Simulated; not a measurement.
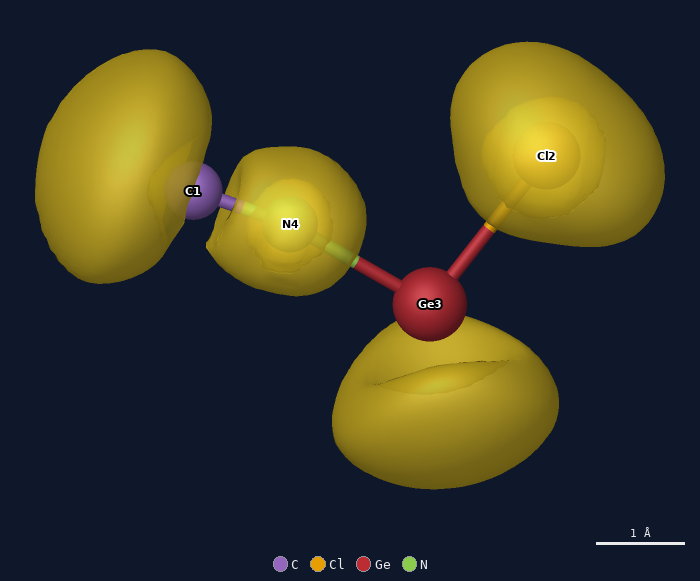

Figure 1: CClGeN. Isosurface of the electron localisation function at 0.75 (yellow), seen at a tilt. Core shells and regions of very low density are left out.

Geometry: PBE0-D3(BJ)/def2-SVP.

Theory: isolated molecule in a Gaussian basis; Kohn-Sham density functional theory, functional PBE0.

Q: Where are the electrons localised?

A: At this value the surface marks out one region on N in which the atom's valence shell and bonds are merged, one lobe on C, pointing away from the bonds (lone pairs), one lobe on Ge, pointing away from the bonds (lone pairs) and one region wrapped around Cl (its valence shell).

Values along some short contacts:
C–N (1.18 Å): the ELF peaks at about 0.90 between the atoms; a short, multiple covalent bond. Ge–N (1.88 Å): the ELF peaks at about 0.90 in the valence shell of N, 0.7 Å from its nucleus, and is about 0.40 at the midpoint.

The run behind this (4 atoms in its input) needed 4.5 s of wall time on one thread of Intel Xeon 6975P-C (Granite Rapids). The host was shared, so the time is rough. The program was a development build.
